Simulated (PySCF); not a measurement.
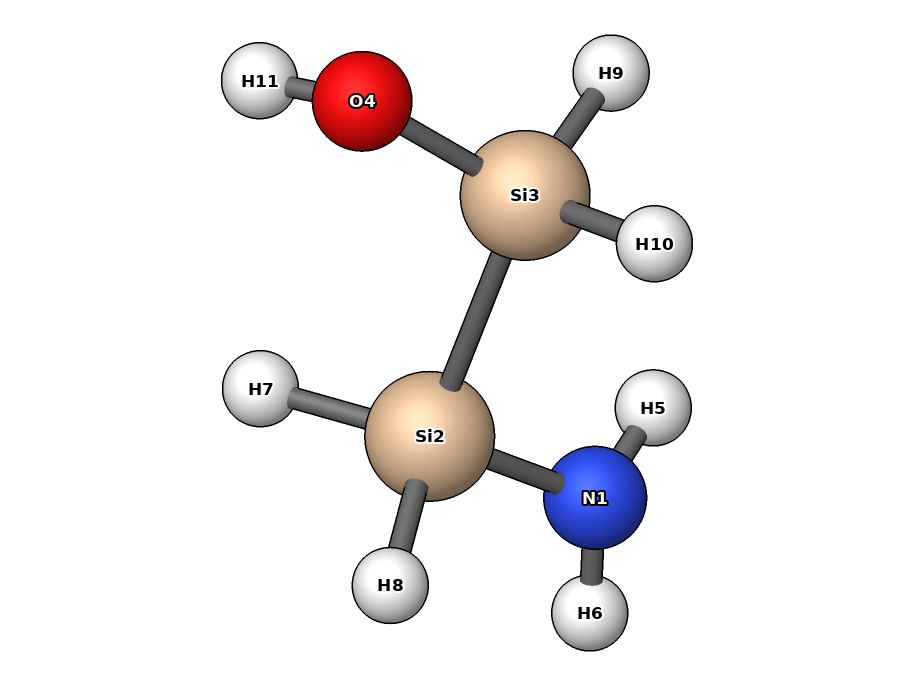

The thickness of each stick grows with its Mayer bond order. Computed geometry: PBE0-D3(BJ)/def2-SVP optimisation. No frequency run is at hand to confirm it as a minimum. Computed with PBE0/6-31G (PySCF 2.14.0).

List the Mayer bond orders of N1–Si2, N1–H5, N1–H6, Si2–Si3, Si2–H7, Si2–H8, Si3–O4, Si3–H9, Si3–H10, O4–H11.

| bond | Mayer order | length (Å) |
| --- | --- | --- |
| N1–Si2 | 0.83 | 1.736 |
| N1–H5 | 0.86 | 1.014 |
| N1–H6 | 0.85 | 1.014 |
| Si2–Si3 | 0.84 | 2.349 |
| Si2–H7 | 0.83 | 1.511 |
| Si2–H8 | 0.91 | 1.496 |
| Si3–O4 | 0.77 | 1.675 |
| Si3–H9 | 0.85 | 1.504 |
| Si3–H10 | 0.91 | 1.490 |
| O4–H11 | 0.79 | 0.962 |

The PBE0/6-31G NMR shielding run behind this (11 atoms in its input) took 4.6 s (wall time) on one thread of Arm Neoverse V1, with a peak memory of 0.52 GiB. The host was shared, so the time is rough.
